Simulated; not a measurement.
# States layer by layer in Y/Co(0001)

The density of states of Y/Co(0001), projected onto the atoms of each layer (PBE, 6 × 6 k-points in the plane). Symbols along the top name the layers, the dashed line is the Fermi level. The brightest or darkest 1 % of values share one colour.

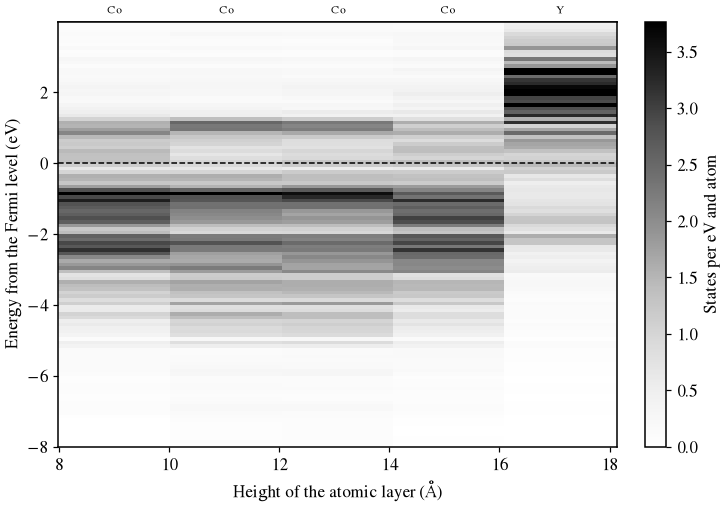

Within 1 eV of the Fermi level the Co layer at 9.0 Å has the most states, 1.65 per eV and atom, and the Y layer at 17.1 Å (one atom a cell, where full layers have four) the fewest, 1.18. There is one Y atom to 21.8 Å² of surface. Y sits on the upper face alone, in fcc hollows; whether it would rather sit elsewhere isn't told here. The lower face is bare.

Unless a measurement is named, the values are calculated.

Run time: 2.9 min on 4 threads of AMD EPYC 9R45 (Zen 5), shared host (relaxation of atoms and DOS, PBE, spin-polarised, YCo16, 17 atoms, k-mesh 6×6×1, cutoff 420 eV).
